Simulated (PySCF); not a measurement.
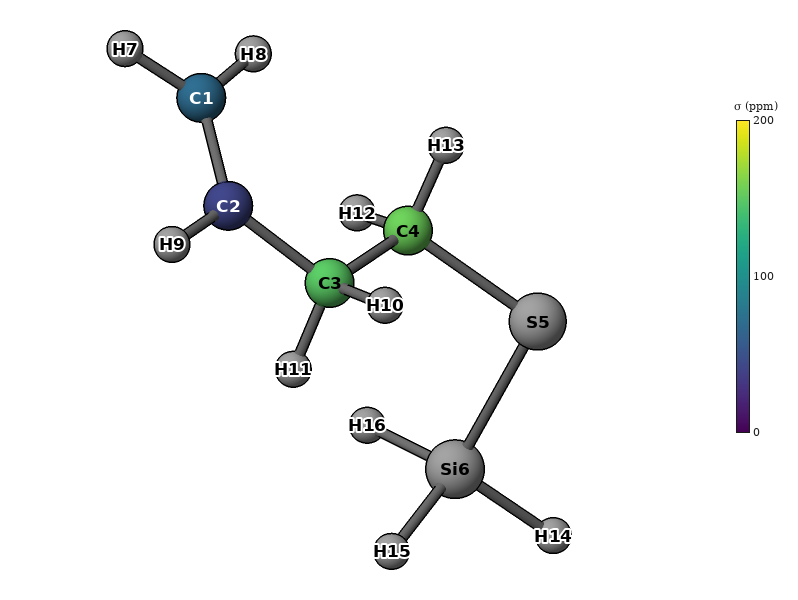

Atoms are coloured by their isotropic NMR shieldings (C only, the others grey). Computed geometry: PBE0-D3(BJ)/def2-SVP optimisation. No frequency run is at hand to confirm it as a minimum. Method: GIAO PBE0/6-311+G(2d,p) NMR shielding, non-relativistic, gas phase (PySCF 2.14.0).

Which C atom is the most shielded (lowest chemical shift)?

Answer. C4 (155.4 ppm).

Which C atom is the least shielded (highest chemical shift)?

Answer. C2 (41.4 ppm).

How wide is the range of C shifts?

Answer. 114.0 ppm.

Give the isotropic NMR shieldings of the C atoms atom by atom.

```tsv
atom	σ (ppm)
C1	69.7
C2	41.4
C3	148.8
C4	155.4
```

Time and hardware: the PBE0/6-311+G(2d,p) NMR shielding run behind this (16 atoms in its input) took 32 s of wall time on one thread (processor not recorded).
